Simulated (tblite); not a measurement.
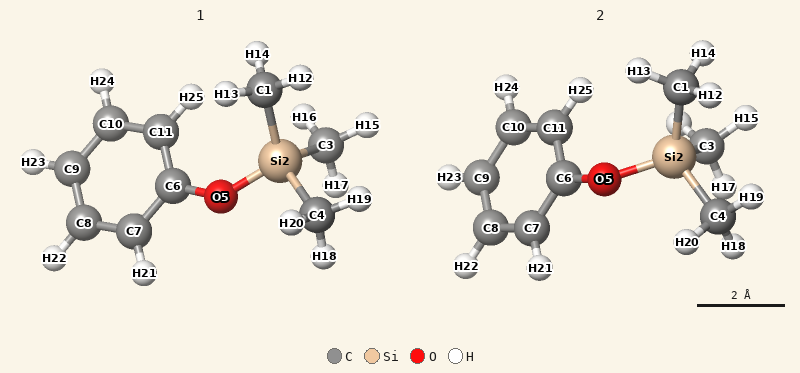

Two geometries of C9H14OSi, drawn at one scale. One is the start of a relaxation, the other its converged end. Style: ball-and-stick. Shown at a tilt.

Method: tblite, GFN2-xTB geometry optimisation, gas phase. 

Which of the two is the end point?

Structure 1 is the relaxed one. The energy falls by 0.495 eV in 131 geometry steps. The atom that moves furthest after the best rigid fit is H14 (1.08 Å). Largest moves by element: H 1.08 Å, O 0.77 Å, C 0.45 Å, Si 0.23 Å. Among the contacts that change: C1–Si2 1.853 → 1.910 Å, Si2–O5 1.690 → 1.642 Å, C1–H12 1.130 → 1.085 Å, Si2–C3 1.868 → 1.908 Å. Bond angles that change, for instance: H18–C4–H19 116.6° → 107.8°, C3–Si2–C4 105.2° → 111.7°, C4–Si2–O5 106.6° → 100.9°. Among other motions, torsion angles change about Si2–O5 by about 45°, O5–C6 by about 40°, C1–Si2 by about 40°. The run took 2.1 s on 2 threads of Intel(R) Xeon(R) Platinum 8259CL CPU @ 2.50GHz (shared host).
